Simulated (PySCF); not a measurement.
System: C$_{6}$H$_{7}$FSi (SMILES FCC#CC1=CC[SiH2]1).

Input file:

```
{"job": {"kind": "nmr", "xc": "PBE0", "basis": "pcSseg-1"}, "charge": 0, "multiplicity": 1}
F      3.846305    -1.553876    -0.127679
C      3.516569    -0.253512     0.207365
C      2.087593    -0.043162     0.155722
C      0.888066     0.072477     0.096017
C     -0.499566     0.161132     0.014990
C     -1.329545     1.195802     0.239717
C     -2.712581     0.662126    -0.011511
Si    -1.909932    -1.042885    -0.425215
H      4.036890     0.395373    -0.509194
H      3.903839    -0.084116     1.220588
H     -1.089005     2.205505     0.537697
H     -3.355899     0.713699     0.867117
H     -3.230890     1.182068    -0.817377
H     -2.165730    -2.126360     0.520008
H     -1.990529    -1.476281    -1.817501
```

Launched as:

```sh
OMP_NUM_THREADS=1 python probes_run.py task.json out
```

Geometry: GFN2-xTB.

Method: PBE0/pcSseg-1, SCF density, gas phase, non-relativistic in PySCF 2.14.0.

> What will maps of the electron density and electron localisation function show?

C–C (1.21 Å): the density is about 2.7 e/Å³ at the midpoint; the ELF peaks at about 0.85 between the atoms: a multiple bond.
C–F (1.38 Å): ρ is about 2.1 e/Å³ halfway, with its minimum of 1.7 e/Å³ about 0.5 Å from C; the ELF peaks at about 0.85 between the atoms (a shared but strongly polarised pair).
C–Si (1.91 Å): the density is about 0.86 e/Å³ at the midpoint; the ELF peaks at about 0.95 between the atoms (a shared electron pair).
C–H (1.08 Å): the density is about 2 e/Å³ at the midpoint; the ELF climbs to about 1 towards the hydrogen, as it does in any bond to H; a covalent bond by its length.

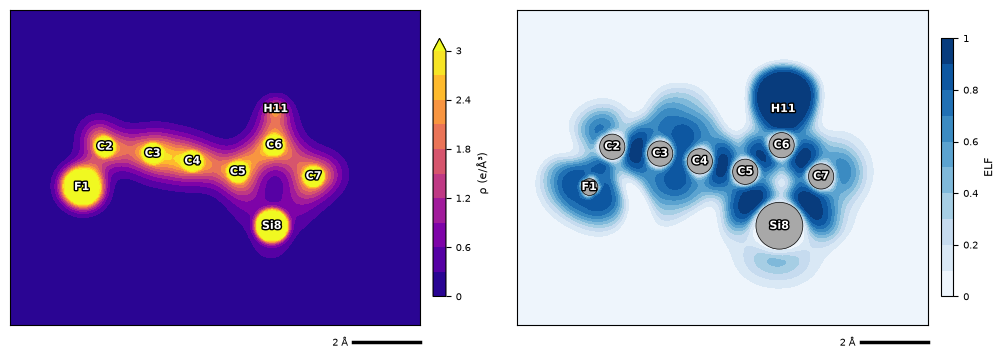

Computed electron density and electron localisation function on the plane of atoms C5, C6 and C7, in this order. Grey discs cover the atomic cores in the ELF map. 

Time and hardware: the PBE0/pcSseg-1 NMR shielding run behind this (15 atoms in its input) needed 55 s of wall time on one thread of Arm Neoverse N1, with a peak memory of 0.8 GiB. The host was shared with other jobs.
